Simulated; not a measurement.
## Simulated STM of Mo(100)-(2x1) missing row

Aim: Tersoff-Hamann images and vacuum spectra of Mo(100)-(2x1) missing row.

Method: plane-wave DFT, PBE, built-in PAW, in the first sound run; inputs show where later runs differ.

**1. The starting structure**

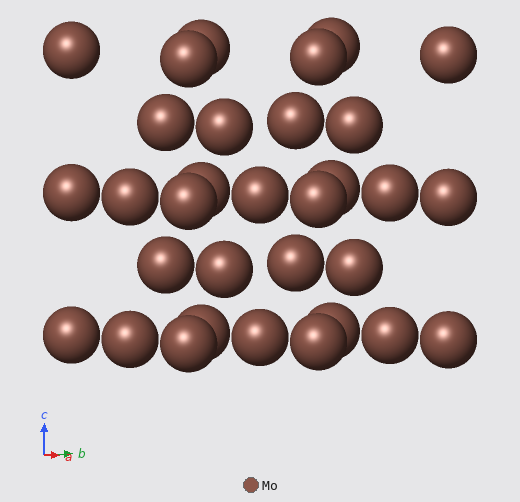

The starting structure, seen from the side, with the c axis up (molybdenum brown). 1×2×1 cells are drawn. Some periodic images of atoms are drawn too.

The cell holds 9 atoms: 9 Mo. Its edges and angles: a = 6.300 Å, b = 3.150 Å, c = 23.300 Å, α = 90.0°, β = 90.0°, γ = 90.0°. Vacuum lies along c.

**2. Relaxing the slab**

The structure is relaxed first, because levels and dipoles at a surface follow the positions of the outer atoms.

File input.yaml:

```yaml
crystal:
  lattice:
    - [6.3, 0.0, 0.0]
    - [0.0, 3.15, 0.0]
    - [0.0, 0.0, 23.3]
  atoms:
    - { symbol: Mo, position: [0.0, 0.0, 0.364806867] }
    - { symbol: Mo, position: [0.5, 0.0, 0.364806867] }
    - { symbol: Mo, position: [0.25, 0.5, 0.4324034335] }
    - { symbol: Mo, position: [0.75, 0.5, 0.4324034335] }
    - { symbol: Mo, position: [0.0, 0.0, 0.5] }
    - { symbol: Mo, position: [0.5, 0.0, 0.5] }
    - { symbol: Mo, position: [0.25, 0.5, 0.5675965665] }
    - { symbol: Mo, position: [0.75, 0.5, 0.5675965665] }
    - { symbol: Mo, position: [0.0, 0.0, 0.635193133] }
kpoints:
  mp_grid: { grid: [5, 9, 1] }
hamiltonian:
  xc: pbe
scf:
  occupations: { method: fermi_dirac, width: 0.1 }
  convergence: { dr2_threshold: 1.0e-08 }
efield:
  axis: 3
  dipole_correction: true
  ramp_position: 0.97
  ramp_width: 0.06
relax:
  f_tol: 0.015
  max_steps: 90
  constraints: [{ sites: [0, 1, 2, 3] }]
output:
  write_potential: true
  write_density: true
  volumetric_format: npy
```

Command:

```sh
> dft run input.yaml --threads 4 --pin off --max-ram 6144MiB --backend cpu --events-out ev --progress --plain --runs-dir out
```

Numbers of over 12 decimals in the logs are rounded to 6 here.

Log:

```text
Engine: dft, aarch64-unknown-linux-gnu
Pseudopotentials: kind: paw
Pseudopotential: Mo, paw, valence charge 14, recommended cutoff 420 eV (normal), Mo.paw
Functional definition: PBE
  parameter kappa = 0.804
  parameter beta = 0.066725
  exchange = pbe_x(kappa = kappa, mu = beta*pi^2/3)
  correlation = pbe_c(beta = beta)
Crystal: 9 atoms, lattice volume = 462.388 Å³
Basis set: ecut = 420 eV, 9091 PW (Γ), exchange–correlation on 90×48×320 points (8 copies of the dense FFT grid, shifted against one another)
Bands: 76, of which v1, the nominal top of the filled ones, is band 63 counted from 1 (62 counted from 0)
Symmetry: 4 space group operations
Space group: Pmm2 (ITA 25), of the structure as read, at distance tolerance 7.7e-5 Å
k-points: 15 of 45
Non-local potential: Mo, projectors of the file, l = 0: 3, l = 1: 2, l = 2: 2, l = 3: 1
PAW form: soft (Blöchl's): semilocal exchange-correlation on the pseudo side does not see the compensation charge
PAW one-centre angular grid: Mo, 590 points (default); XC on 64 Gauss nodes
Initial density: superposition of atomic densities (neutral atoms: chi_scale 0, normalization atom), corrected by the library's trained network
Initial wavefunctions: pseudopotential atomic-orbital guess
Functional: x = pbe(κ = 0.804, μ = 0.219515), c = pbe(β = 0.066725)
SCF iter   1: F=—  HF=-44595.517939 eV  |F-HF|=—  |Δ(HF+E_count)|=         —  Δρ=6.16e-3  dr2=5.82e-1  ethr=1.77e-3  p=0.045 e·Å  D=1.76e-2 V/Å  ΔV_dip=-0.41 eV  dr2_dipole=1.32e-2  V_vac-E_F(+/−)=3.67/4.08 eV  ⟨swp⟩=9.5  Hψ=5526  notcnv=0
efield: sawtooth ramp at fractional position 0.9700 (set: `efield.ramp_position`, or a place that a band, a saddle search or an elastic batch's reference lends), width 0.0600; the density the first Hamiltonian is built on has a dipole p = 0.045 e·Å; the dipole correction subtracts the counter field D = 1.76e-2 V/Å, which shifts the + side's vacuum level by -0.41 eV against the − side's; the planar-averaged density in the ramp window peaks in size at 1.3e-5 e/Å³
preconditioner: auto → LDOS  [metal: Δε(μ)=0.018 eV  Ē_g=3.428 eV  σ=0.100 eV  W_gap=0.04  n_scr=74 (ndim 8)  ℏωp=12.7 eV  f_vac=0.590  D(μ)=10.29/eV (n_scr^D=44)  β→1.0]
SCF iter   2: F=—  HF=-44595.492433 eV  |F-HF|=—  |Δ(HF+E_count)|=   2.55e-2  Δρ=3.13e-3  dr2=1.05e-1  ethr=4.62e-4  p=0.026 e·Å  D=1.01e-2 V/Å  ΔV_dip=-0.23 eV  dr2_dipole=7.08e-4  V_vac-E_F(+/−)=3.69/3.92 eV  ⟨swp⟩=2.3  Hψ=1698  notcnv=0
SCF iter   3: F=—  HF=-44595.485078 eV  |F-HF|=—  |Δ(HF+E_count)|=   7.35e-3  Δρ=8.09e-4  dr2=7.42e-3  ethr=8.37e-5  p=0.029 e·Å  D=1.14e-2 V/Å  ΔV_dip=-0.27 eV  dr2_dipole=8.04e-7  V_vac-E_F(+/−)=3.67/3.94 eV  ⟨swp⟩=2.0  Hψ=1651  notcnv=0
SCF iter   4: F=—  HF=-44595.484710 eV  |F-HF|=—  |Δ(HF+E_count)|=   3.68e-4  Δρ=2.68e-4  dr2=1.01e-3  ethr=5.89e-6  p=0.028 e·Å  D=1.10e-2 V/Å  ΔV_dip=-0.26 eV  dr2_dipole=1.74e-5  V_vac-E_F(+/−)=3.66/3.92 eV  ⟨swp⟩=2.1  Hψ=1546  notcnv=0
SCF iter   5: F=—  HF=-44595.484752 eV  |F-HF|=—  |Δ(HF+E_count)|=   4.13e-5  Δρ=9.67e-5  dr2=8.36e-5  ethr=8.03e-7  p=0.027 e·Å  D=1.07e-2 V/Å  ΔV_dip=-0.25 eV  dr2_dipole=3.11e-8  V_vac-E_F(+/−)=3.66/3.91 eV  ⟨swp⟩=2.1  Hψ=1527  notcnv=0
SCF iter   6: F=—  HF=-44595.484798 eV  |F-HF|=—  |Δ(HF+E_count)|=   4.64e-5  Δρ=4.58e-5  dr2=2.10e-5  ethr=6.64e-8  p=0.027 e·Å  D=1.06e-2 V/Å  ΔV_dip=-0.25 eV  dr2_dipole=2.70e-7  V_vac-E_F(+/−)=3.66/3.91 eV  ⟨swp⟩=2.9  Hψ=1891  notcnv=0
SCF iter   7: F=—  HF=-44595.484802 eV  |F-HF|=—  |Δ(HF+E_count)|=   3.98e-6  Δρ=1.13e-5  dr2=1.46e-6  ethr=1.67e-8  p=0.027 e·Å  D=1.06e-2 V/Å  ΔV_dip=-0.25 eV  dr2_dipole=1.47e-8  V_vac-E_F(+/−)=3.66/3.91 eV  ⟨swp⟩=2.3  Hψ=1555  notcnv=0
SCF iter   8: F=—  HF=-44595.484773 eV  |F-HF|=—  |Δ(HF+E_count)|=   2.94e-5  Δρ=4.46e-6  dr2=1.97e-7  ethr=1.16e-9  p=0.027 e·Å  D=1.06e-2 V/Å  ΔV_dip=-0.25 eV  dr2_dipole=1.36e-8  V_vac-E_F(+/−)=3.66/3.91 eV  ⟨swp⟩=2.6  Hψ=1819  notcnv=0
SCF iter   9: F=—  HF=-44595.484773 eV  |F-HF|=—  |Δ(HF+E_count)|=   1.59e-7  Δρ=1.29e-6  dr2=1.49e-8  ethr=1.56e-10  p=0.027 e·Å  D=1.06e-2 V/Å  ΔV_dip=-0.25 eV  dr2_dipole=6.65e-10  V_vac-E_F(+/−)=3.66/3.91 eV  ⟨swp⟩=2.3  Hψ=1681  notcnv=0
SCF iter  10: F=-44595.484773 eV  HF=-44595.484773 eV  |F-HF|=2.89e-9  |Δ(HF+E_count)|=   2.61e-8  Δρ=5.75e-7  dr2=3.02e-9  ethr=7.94e-12  p=0.027 e·Å  D=1.06e-2 V/Å  ΔV_dip=-0.25 eV  dr2_dipole=4.53e-11  V_vac-E_F(+/−)=3.66/3.91 eV  ⟨swp⟩=10.4  Hψ=7898  notcnv=0
SCF 1 converged in 10 iterations: F = -44595.484773 eV  dr2 = 3.02e-9
  greatest PAW one-centre occupation: 0.998 electrons in one spin orbital (limit 2), on the Mo atom at site 8 (counted from 0), in its partial waves of l = 0
relax step   1: F+E_penalty+E_count = -44595.48477288 eV  Δ(F+E_penalty+E_count) = +0.000e0 eV  max|allowed force component| = 2.553e0 eV/Å  Δτ_max = 0.0000 Å  (10 SCF iters, accepted)
Initial density: handed on by an earlier stage of this run
Initial wavefunctions: those handed on with the density
iter 1 solved again at ethr=5.88e-4 eV; its pass at ethr=3.10e-3 eV (dr2=7.41e-1 eV) is discarded
SCF iter   1: F=—  HF=-44595.919370 eV  |F-HF|=—  |Δ(HF+E_count)|=         —  Δρ=9.38e-3  dr2=8.76e-1  ethr=5.88e-4  p=0.027 e·Å  D=1.06e-2 V/Å  ΔV_dip=-0.25 eV  dr2_dipole=3.42e-2  V_vac-E_F(+/−)=3.65/3.90 eV  ⟨swp⟩=1.7  Hψ=3880  notcnv=0
efield: sawtooth ramp at fractional position 0.9700 (set: `efield.ramp_position`, or a place that a band, a saddle search or an elastic batch's reference lends), width 0.0600; the density the first Hamiltonian is built on has a dipole p = 0.027 e·Å; the dipole correction subtracts the counter field D = 1.06e-2 V/Å, which shifts the + side's vacuum level by -0.25 eV against the − side's; the planar-averaged density in the ramp window peaks in size at 1.1e-6 e/Å³
eigensolver tolerance schedule calibrated: the retry pair's looser diagonalisation under-reported the residual by θ = 0.15 (0.21/decade); ethr = c·dr2/N_el runs at the constant in force after the calibration composes with the one it found (an armed cap, an earlier calibration), c = 2.2e-2
preconditioner: auto → LDOS  [metal: Δε(μ)=0.009 eV  Ē_g=3.536 eV  σ=0.100 eV  W_gap=0.02  n_scr=74 (ndim 8)  ℏωp=12.7 eV  f_vac=0.599  D(μ)=9.73/eV (n_scr^D=40)  β→1.0]
SCF iter   2: F=—  HF=-44595.904316 eV  |F-HF|=—  |Δ(HF+E_count)|=   1.51e-2  Δρ=6.68e-3  dr2=5.74e-1  ethr=1.52e-4  p=0.029 e·Å  D=1.13e-2 V/Å  ΔV_dip=-0.26 eV  dr2_dipole=2.02e-4  V_vac-E_F(+/−)=3.64/3.90 eV  ⟨swp⟩=3.5  Hψ=2848  notcnv=0
[...]
SCF iter   7: F=—  HF=-44595.873038 eV  |F-HF|=—  |Δ(HF+E_count)|=   2.85e-5  Δρ=9.18e-6  dr2=6.03e-7  ethr=5.51e-9  p=0.019 e·Å  D=7.44e-3 V/Å  ΔV_dip=-0.17 eV  dr2_dipole=1.88e-8  V_vac-E_F(+/−)=3.74/3.92 eV  ⟨swp⟩=2.1  Hψ=1619  notcnv=0
SCF iter   8: F=—  HF=-44595.873039 eV  |F-HF|=—  |Δ(HF+E_count)|=   2.92e-7  Δρ=2.99e-6  dr2=4.32e-8  ethr=4.79e-10  p=0.019 e·Å  D=7.39e-3 V/Å  ΔV_dip=-0.17 eV  dr2_dipole=8.87e-10  V_vac-E_F(+/−)=3.74/3.92 eV  ⟨swp⟩=3.2  Hψ=2389  notcnv=0
SCF iter   9: F=-44595.873039 eV  HF=-44595.873039 eV  |F-HF|=1.45e-8  |Δ(HF+E_count)|=   1.12e-7  Δρ=9.84e-7  dr2=8.35e-9  ethr=7.94e-12  p=0.019 e·Å  D=7.38e-3 V/Å  ΔV_dip=-0.17 eV  dr2_dipole=1.04e-10  V_vac-E_F(+/−)=3.74/3.91 eV  ⟨swp⟩=10.7  Hψ=8401  notcnv=0
SCF 3 converged in 9 iterations: F = -44595.873039 eV  dr2 = 8.35e-9
relax step   3: F+E_penalty+E_count = -44595.87303885 eV  Δ(F+E_penalty+E_count) = -2.068e-2 eV  max|allowed force component| = 2.182e-1 eV/Å  Δτ_max = 0.0813 Å  (9 SCF iters, accepted)
[...]
relax step   4: F+E_penalty+E_count = -44595.87955991 eV  Δ(F+E_penalty+E_count) = -6.521e-3 eV  max|allowed force component| = 4.159e-2 eV/Å  Δτ_max = 0.0273 Å  (9 SCF iters, accepted)
SCF iter   1: F=—  HF=-44595.879719 eV  |F-HF|=—  |Δ(HF+E_count)|=         —  Δρ=1.92e-4  dr2=3.03e-4  ethr=6.11e-6  p=0.019 e·Å  D=7.26e-3 V/Å  ΔV_dip=-0.17 eV  dr2_dipole=1.94e-5  V_vac-E_F(+/−)=3.74/3.91 eV  ⟨swp⟩=1.9  Hψ=1602  notcnv=0
efield: sawtooth ramp at fractional position 0.9700 (set: `efield.ramp_position`, or a place that a band, a saddle search or an elastic batch's reference lends), width 0.0600; the density the first Hamiltonian is built on has a dipole p = 0.019 e·Å; the dipole correction subtracts the counter field D = 7.26e-3 V/Å, which shifts the + side's vacuum level by -0.17 eV against the − side's; the planar-averaged density in the ramp window peaks in size at 4.6e-7 e/Å³
preconditioner: auto → LDOS  [metal: Δε(μ)=0.017 eV  Ē_g=3.562 eV  σ=0.100 eV  W_gap=0.04  n_scr=74 (ndim 8)  ℏωp=12.7 eV  f_vac=0.599  D(μ)=9.79/eV (n_scr^D=40)  β→1.0]
SCF iter   2: F=—  HF=-44595.879720 eV  |F-HF|=—  |Δ(HF+E_count)|=   8.08e-7  Δρ=1.36e-4  dr2=2.04e-4  ethr=2.40e-7  p=0.018 e·Å  D=7.13e-3 V/Å  ΔV_dip=-0.17 eV  dr2_dipole=1.46e-6  V_vac-E_F(+/−)=3.75/3.91 eV  ⟨swp⟩=2.0  Hψ=1720  notcnv=0
SCF iter   3: F=—  HF=-44595.879704 eV  |F-HF|=—  |Δ(HF+E_count)|=   1.59e-5  Δρ=4.57e-5  dr2=2.17e-5  ethr=1.62e-7  p=0.018 e·Å  D=7.13e-3 V/Å  ΔV_dip=-0.17 eV  dr2_dipole=3.47e-7  V_vac-E_F(+/−)=3.75/3.91 eV  ⟨swp⟩=2.0  Hψ=1548  notcnv=0
SCF iter   4: F=—  HF=-44595.879735 eV  |F-HF|=—  |Δ(HF+E_count)|=   3.08e-5  Δρ=7.50e-6  dr2=4.76e-7  ethr=1.73e-8  p=0.018 e·Å  D=7.11e-3 V/Å  ΔV_dip=-0.17 eV  dr2_dipole=2.02e-8  V_vac-E_F(+/−)=3.75/3.91 eV  ⟨swp⟩=2.8  Hψ=1663  notcnv=0
SCF iter   5: F=—  HF=-44595.879711 eV  |F-HF|=—  |Δ(HF+E_count)|=   2.47e-5  Δρ=2.27e-6  dr2=5.11e-8  ethr=3.78e-10  p=0.018 e·Å  D=7.10e-3 V/Å  ΔV_dip=-0.17 eV  dr2_dipole=2.27e-10  V_vac-E_F(+/−)=3.75/3.91 eV  ⟨swp⟩=3.3  Hψ=2124  notcnv=0
SCF iter   6: F=—  HF=-44595.879711 eV  |F-HF|=—  |Δ(HF+E_count)|=   2.64e-8  Δρ=1.20e-6  dr2=1.25e-8  ethr=7.94e-12  p=0.018 e·Å  D=7.09e-3 V/Å  ΔV_dip=-0.17 eV  dr2_dipole=7.23e-11  V_vac-E_F(+/−)=3.75/3.91 eV  ⟨swp⟩=10.4  Hψ=8225  notcnv=0
SCF iter   7: F=-44595.879711 eV  HF=-44595.879711 eV  |F-HF|=0.00e0  |Δ(HF+E_count)|=   8.79e-9  Δρ=3.21e-7  dr2=9.84e-10  ethr=7.94e-12  p=0.018 e·Å  D=7.09e-3 V/Å  ΔV_dip=-0.17 eV  dr2_dipole=4.72e-12  V_vac-E_F(+/−)=3.75/3.91 eV  ⟨swp⟩=9.6  Hψ=7414  notcnv=0
SCF 5 converged in 7 iterations: F = -44595.879711 eV  dr2 = 9.84e-10
relax step   5: F+E_penalty+E_count = -44595.87971054 eV  Δ(F+E_penalty+E_count) = -1.506e-4 eV  max|allowed force component| = 1.035e-2 eV/Å  Δτ_max = 0.0031 Å  (7 SCF iters, accepted)
NSCF: frozen V_eff on 15 k-points
the band table was solved once a step of the walk had ended and its energy, with any forces and stress, was formed, with the checks that follow a solve (5007 applications of the Hamiltonian). They found nothing against the state; the energy, forces and stress were not computed again (output.eigenvalues in the input reference)
WARN: The output density's exchange-correlation potential varies sharply where the density is thin. Do not read a vacuum level from v_tot or v_xc, or from such a field of the output density. On a cell that repeats whose density bears no net charge and no dipole along the vacuum's axis use v_es (v_loc + v_h of the components); under efield.dipole_correction with no amplitude use v_es + v_field, which holds any externa [...]
SCF converged after 7 iterations
Free energy (F): -44595.879711 eV
Harris-Foulkes:  -44595.879711 eV  (|F-HF|=0.00e0)
Internal energy: -44595.553104 eV  (E = F + TS)
E sigma→0 (E₀):  -44595.716407 eV
Entropy (-TS):   -0.326607 eV (-36.290 meV/atom)
Fermi energy:    3.788320 eV
Dipole field:    D = 0.007094 V/Å  (p = 0.018127 e·Å, saw-weighted, corrected)
Work function:   Φ+ = 3.7482 eV   Φ− = 3.9135 eV
Levels:          The Fermi level and band energies are counted from a zero that moves with the ramp; work functions are not
--- Per-component energies (eV) ---
  E_band       = -2636.667338
  E_kinetic    = 3954.458620
  E_local      = -143560.718329  (includes V_loc(G=0)·N_el)
  E_nonlocal   = 1293.941307
  E_hartree    = 69509.525261
  E_xc         = -1639.953974
  E_vxc        = -2045.427311  (∫ρ·V_xc dr)
  E_paw        = -28813.291430  (= ΣΔE_a)
  E_vpaw       = -1298.314539  (= ΣTr[D̂ρ^β])
  E_aug_tail   = 0.000384  (compensation charges beyond the density's cutoff)
  E_efield     = 0.000064  (sawtooth field / dipole correction)
  E_vefield    = 0.336579  (∫n·V_field dr)
  E_ewald      = 54660.484994
  E_smearing   = -0.326607  (= −TS)
  E_closure    = 0.000000  (closes the sum)
  Σ components = -44595.879711   (vs F -44595.879711, Δ=0.00e0)
--- Forces (eV/Å), atoms counted from 1 ---
  atom   1  Mo     0.00000000     0.00000000     1.54829593
  atom   2  Mo     0.00000000     0.00000000     1.35802885
  atom   3  Mo     0.19903394     0.00000000    -1.45325213
  atom   4  Mo    -0.19903394     0.00000000    -1.45325213
  atom   5  Mo    -0.00000000     0.00000000    -0.00429110
  atom   6  Mo     0.00000000     0.00000000     0.01034597
  atom   7  Mo     0.00082874     0.00000000    -0.00056587
  atom   8  Mo    -0.00082874     0.00000000    -0.00056587
  atom   9  Mo    -0.00000000     0.00000000    -0.00473960
  max |Σ_I F_I| component: 4.05e-6 eV/Å
--- Band table (eV; the first three rows and the last of 15) ---
  k-point 0: bands = [... 59 lower, 3.2209, 3.2428, 3.3965, 3.6155, 3.7187, 3.8216, 4.1563, 4.2168, ... 9 higher]
  k-point 1: bands = [... 59 lower, 3.2626, 3.4449, 3.5194, 3.6371, 3.7955, 3.8554, 4.1220, 4.1665, ... 9 higher]
  k-point 2: bands = [... 59 lower, 3.2246, 3.3704, 3.4059, 3.6260, 4.1258, 4.3129, 4.3148, 4.4413, ... 9 higher]
  k-point 14: bands = [... 59 lower, 3.1125, 3.4246, 3.8572, 3.9655, 4.0295, 4.2390, 4.6564, 4.7857, ... 9 higher]
--- Relaxed structure (5 steps of the walk, 5 accepted, 0 SCFs on fresh bases) ---
  F+E_penalty+E_count = -44595.87971054 eV   max|allowed force component| = 1.035e-2 eV/Å
  atoms:
    - { symbol: Mo, position: [0.0, 0.0, 0.364806867] }
    - { symbol: Mo, position: [0.500000, 0.0, 0.364806867] }
    - { symbol: Mo, position: [0.250000, 0.500000, 0.4324034335] }
    - { symbol: Mo, position: [0.750000, 0.500000, 0.4324034335] }
    - { symbol: Mo, position: [-1.7215445272914715e-19, 0.0, 0.499720] }
    - { symbol: Mo, position: [0.500000, 0.0, 0.501372] }
    - { symbol: Mo, position: [0.244546, 0.500000, 0.567397] }
    - { symbol: Mo, position: [0.755454, 0.500000, 0.567397] }
    - { symbol: Mo, position: [-6.711530190783648e-18, 0.0, 0.624296] }
```

Elapsed: 61 s, on 4 threads of Arm Neoverse V2, shared host; peak memory 1.2 GiB.

Relaxation path:

```
step  energy less that of the first step (eV)  largest force component (eV/Å)
   1                                   0.0000                          2.5527
   2                                  -0.3676                          0.6729
   3                                  -0.3883                          0.2182
   4                                  -0.3948                          0.0416
   5                                  -0.3949                          0.0103
```

The run keeps the 4 symmetry operations that it works with, so distortions that break them were not tested.

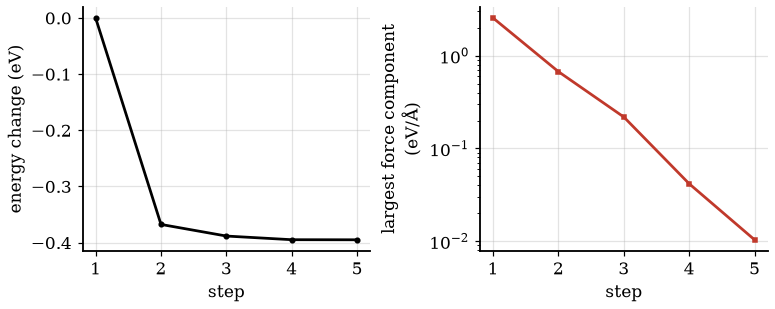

Energy and largest force along the relaxation.

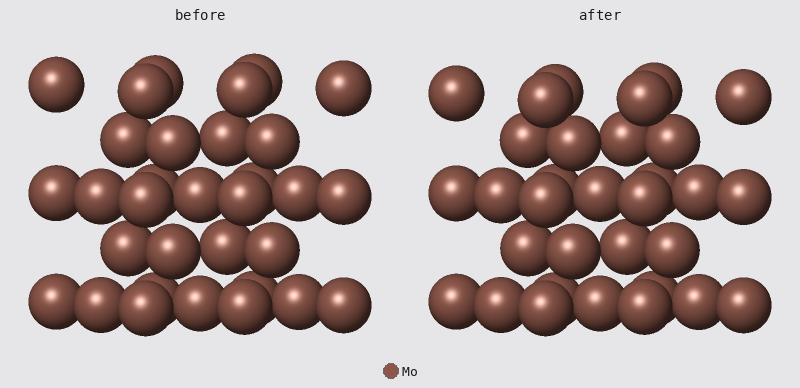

Before and after, at one scale.

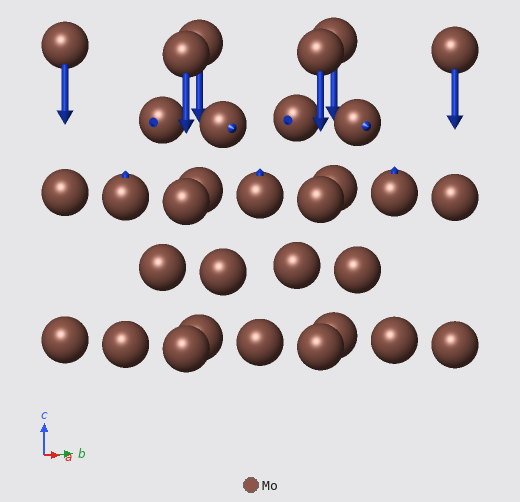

Displacements in the relaxation, exaggerated; the longest in the cell stands for 0.25 Å. 1×2×1 cells are drawn. Some periodic images of atoms are drawn too.

The atoms that moved most (Å):

```
atom      dx     dy      dz  length
 Mo9   0.000  0.000  -0.254   0.254
 Mo7  -0.034  0.000  -0.005   0.035
 Mo8   0.034  0.000  -0.005   0.035
 Mo6   0.000  0.000   0.032   0.032
 Mo5   0.000  0.000  -0.007   0.007
```

The relaxed structure:

```cif
data_structure
_symmetry_space_group_name_H-M 'P 1'
_symmetry_Int_Tables_number 1
_cell_length_a 6.3000
_cell_length_b 3.1500
_cell_length_c 23.3000
_cell_angle_alpha 90.000
_cell_angle_beta 90.000
_cell_angle_gamma 90.000
_cell_volume 462.39
loop_
_atom_site_label
_atom_site_type_symbol
_atom_site_fract_x
_atom_site_fract_y
_atom_site_fract_z
_atom_site_occupancy
Mo1 Mo 0.00000 0.00000 0.36481 1
Mo2 Mo 0.50000 0.00000 0.36481 1
Mo3 Mo 0.25000 0.50000 0.43240 1
Mo4 Mo 0.75000 0.50000 0.43240 1
Mo5 Mo 0.00000 0.00000 0.49972 1
Mo6 Mo 0.50000 0.00000 0.50137 1
Mo7 Mo 0.24455 0.50000 0.56740 1
Mo8 Mo 0.75545 0.50000 0.56740 1
Mo9 Mo 0.00000 0.00000 0.62430 1
```

Numbers from this step:

```yaml
energy_at_zero_smearing: -44595.7164 eV
work_function_upper_face: 3.748 eV
work_function_lower_face: 3.913 eV
dipole_along_the_normal: 0.01813 e·Å
step_between_the_vacuum_levels: -0.1653 eV
```

The relaxation took 5 steps and lowered the energy by 0.39 eV; the largest force on the free atoms ends at 0.010 eV/Å.

The work function of the upper face is 3.75 eV.

[end of part 1 of 3]

[Logs are printed without paths, hosts, clocks, repeated set-up lines and the standing remarks that a program may print on its own settings, such as how far it seeks lower states.]

[Hosts, paths, dates, database ids (printed as entryN), source tags and the programs' standing remarks are cut or masked in the printed files.]
